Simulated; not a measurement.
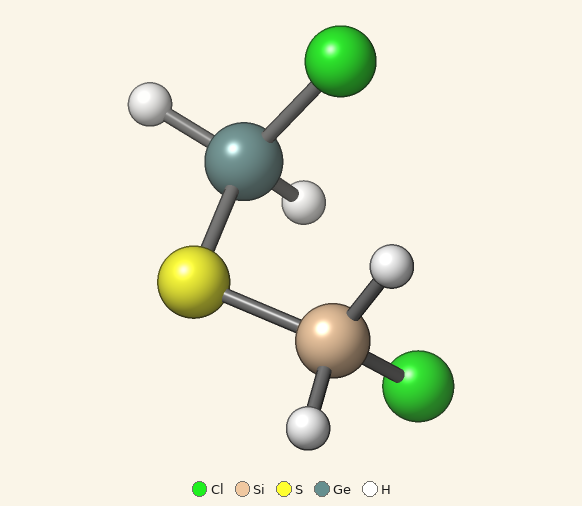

The computed structure is the end point of a PBE0-D4/def2-TZVP optimisation. No frequency run is at hand to confirm it as a minimum. Level of theory: RKS ωB97M-V/def2-TZVPP.

Computed properties:

The species is Cl2GeH4SSi (`Cl[SiH2][S][GeH2][Cl]`).
- dipole moment: 1.01 D
- HOMO energy (Kohn–Sham orbital): −10.16 eV
- LUMO energy (Kohn–Sham orbital): 1.15 eV
- HOMO–LUMO gap: 11.32 eV

Run time: the wB97M-V/def2-TZVPP single point behind this took 6 s of wall time on one NVIDIA H100 GPU, with 2 threads of AMD EPYC 7R13. Shared host and GPU; development build.
